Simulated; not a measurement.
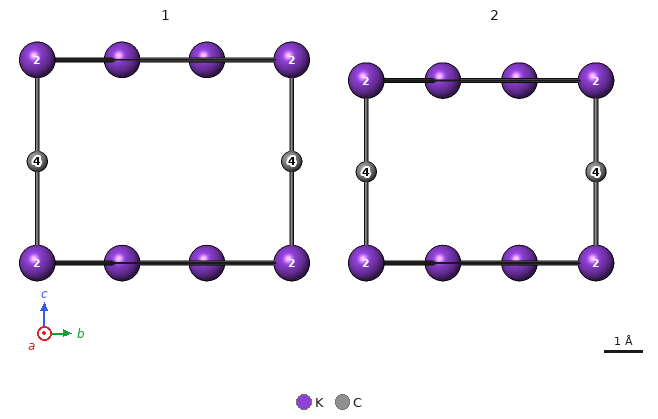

Two geometries of solid K3C (a generated structure, set up in P6/mmm), drawn at one scale. One is the start of a relaxation, the other its converged end. The picture is a ball-and-stick view of the cell of the calculation, seen along the a axis.

Level of theory: DFT PBE, scalar-relativistic, plane waves, PAW. (plane-wave cutoff 420 eV; k-point mesh 12 × 12 × 10; occupations gaussian; smearing width 0.1 eV; collinear spin; cell and atoms relaxed; force threshold 0.01 eV/Å; at most 80 steps)

Which one is relaxed?

Answer. Structure 1 is the relaxed one. Over 7 accepted moves (9 points after the start) the energy falls by 89.7 meV per atom. All forces vanish by symmetry, so only the cell relaxes. Pressure: 1.83 GPa at the start and 0.00 GPa at the end. At 2 points the geometry stayed and the basis and grid were re-selected for the new cell (energy shift of 6.9 meV per atom at most each time). The atoms keep their places relative to the cell (all moves are under 0.005 Å). The volume changes by +36.6 %, with a = b 7.030 → 7.786 Å (+10.8 %), c 4.837 → 5.385 Å (+11.3 %). Near-neighbour distances that change, for instance: K–K 4.059 → 4.495 Å, C–K 2.418 → 2.693 Å. The space group stays P6/mmm (No. 191).

The PBE cell relaxation behind this (4 atoms in its input) took 9.8 min of wall time on one thread of Arm Neoverse V2, with a peak memory of 1.2 GiB. The command was `dft run input.yaml --threads 1 --pin off --max-ram 2560MiB --backend cpu --events-out ev --progress --plain --runs-dir out`. The host was shared, and the program was a development build.
